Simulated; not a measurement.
# Run report: C2H4F2, frequency calculation

- system: C2H4F2, SMILES CC(F)F
- method: B3LYP/6-31G*, RKS

The geometry was optimised with B3LYP/6-31G*. Figures and captions count atoms from 1; the log counts them from 0 in places.

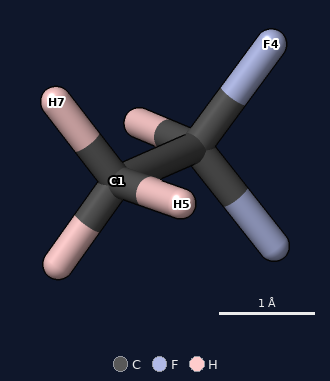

The structure (stick view, seen at a tilt; atoms are numbered from 1 in the order of the input). Bond lengths as drawn: C–C 1.51 Å, C–F 1.37 Å and C–H 1.09 to 1.10 Å.

**Input**
```yaml
crystal:
  periodic: [false, false, false]
  atoms:
    - {symbol: C, position_ang: [0.000661, 0.779909, 0.024389]}
    - {symbol: C, position_ang: [-0.053653, -0.726941, -0.007950]}
    - {symbol: F, position_ang: [0.932657, -1.246326, 0.789370]}
    - {symbol: F, position_ang: [0.167474, -1.174237, -1.284397]}
    - {symbol: H, position_ang: [0.982277, 1.112075, -0.326092]}
    - {symbol: H, position_ang: [-0.155858, 1.142085, 1.044556]}
    - {symbol: H, position_ang: [-0.771941, 1.200129, -0.625928]}
    - {symbol: H, position_ang: [-1.009516, -1.143893, 0.330251]}
basis:
  gaussian:
    orbitals: "6-31G*"
    fitting: {mean_field: x2c-jfit}
magnetization:
  spin_polarized: false
hamiltonian:
  xc: {name: B3LYP}
phonons: {}
```

Machine: 1 thread of Arm Neoverse V1, 24 GiB of memory available, shared host.

Command:
```bash
dft run in.yaml --threads 1 --pin off --max-ram 3480MiB --events-out events.jsonl --progress --plain --runs-dir runs
```

**What the program printed**
```
Functional definition: B3LYP
  name "B3LYP"
  parameter a0 = 0.2
  parameter ax = 0.72
  parameter ac = 0.81
  exchange = (1 - a0 - ax)*slater_x + ax*b88_x + a0*exact_x
  correlation = (1 - ac)*vwn_rpa_c + ac*lyp_c
324 factors; integrals over basis functions are off by at most 9.5e-2 eV
mean field evaluation 1: about -7569.5501 eV, gradient 4.2e1 eV
mean field evaluation 2: about -7568.8253 eV, gradient 4.7e1 eV
mean field evaluation 4: about -7572.9691 eV, gradient 1.8e0 eV
mean field evaluation 8: about -7572.9722 eV, gradient 8.1e-2 eV
mean field -7572.97221761 eV, -278.3015958522 hartree, gradient 2.5e-5 eV, S^2 0.000000; 0 other end points of the search recorded, 0 dependent functions left out
the calculation of the forces begins
reference -7572.97235348 eV, -278.3016008454 hartree; 17, 17 occupied and 51, 51 virtual orbitals, 324 factors
these checks for a lower state are left out or cut short: stability, starts, cluster_reference, orbital_swaps, neighbouring_geometries, increment
324 factors; integrals over basis functions are off by at most 9.5e-2 eV
mean field evaluation 16: about -7572.9720 eV, gradient 1.2e-1 eV
mean field -7572.97203363 eV, -278.3015890909 hartree, gradient 1.5e-6 eV, S^2 0.000000; 0 other end points of the search recorded, 0 dependent functions left out
[... from here on the field's lines of each further geometry are left out, up to the last ...]
the calculation of the forces begins
reference -7572.97232491 eV, -278.3015997955 hartree; 17, 17 occupied and 51, 51 virtual orbitals, 324 factors
these checks for a lower state are left out or cut short: stability, starts, cluster_reference, orbital_swaps, neighbouring_geometries, increment
324 factors; integrals over basis functions are off by at most 9.5e-2 eV
mean field -7572.97218904 eV, -278.3015948022 hartree, gradient 8.3e-7 eV, S^2 0.000000; 0 other end points of the search recorded, 0 dependent functions left out
the calculation of the forces begins
reference -7572.97232490 eV, -278.3015997950 hartree; 17, 17 occupied and 51, 51 virtual orbitals, 324 factors
Total energy: -7572.97235348 eV, -278.3016008454 hartree
Atom 0 at     0.000661     0.779909     0.024389 Å, force    -0.000738    -0.000960     0.000220 eV/Å
Atom 1 at    -0.053653    -0.726941    -0.007950 Å, force     0.001447     0.000298    -0.000538 eV/Å
Atom 2 at     0.932657    -1.246326     0.789370 Å, force    -0.000719     0.000215    -0.000352 eV/Å
Atom 3 at     0.167474    -1.174237    -1.284397 Å, force    -0.000235     0.000169     0.000747 eV/Å
Atom 4 at     0.982277     1.112075    -0.326092 Å, force     0.000030    -0.000170    -0.000060 eV/Å
Atom 5 at    -0.155858     1.142085     1.044556 Å, force     0.000121     0.000359    -0.000131 eV/Å
Atom 6 at    -0.771941     1.200129    -0.625928 Å, force     0.000161     0.000367     0.000110 eV/Å
Atom 7 at    -1.009516    -1.143893     0.330251 Å, force    -0.000068    -0.000278     0.000004 eV/Å
Dipole moment:    -0.261478     0.292662     0.106655 e Å
Vibrations: 251.92 377.89 460.64 565.20 881.84 973.09 1150.16 1176.87 1178.17 1413.55 1424.91 1459.74 1515.34 1518.19 3073.34 3079.62 3151.74 3155.14 cm⁻¹, zero-point energy 1.661844 eV
```

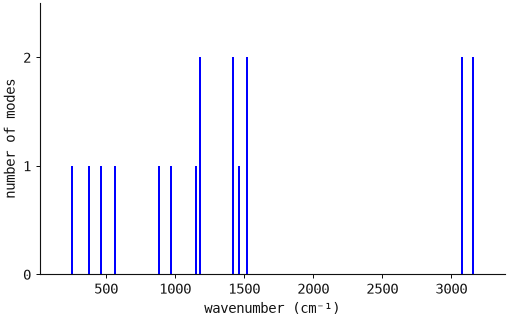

Harmonic vibrational wavenumbers from the force constants; neighbouring modes closer than 13 cm⁻¹ are counted in one stick. 18 modes from 252 to 3155 cm⁻¹, none imaginary.

**Key numbers**

| quantity | value |
| --- | --- |
| outcome | converged |
| total energy | −278.301601 hartree |
| basis functions | 68 |
| largest force | 0.002 eV/Å |
| zero-point energy | 0.061072 hartree |
| dipole moment | 1.95 D |
| wavenumbers, lowest and highest | 252 and 3155 cm⁻¹ |
| wall time | 45 s |
| peak memory | 0.096 GiB |
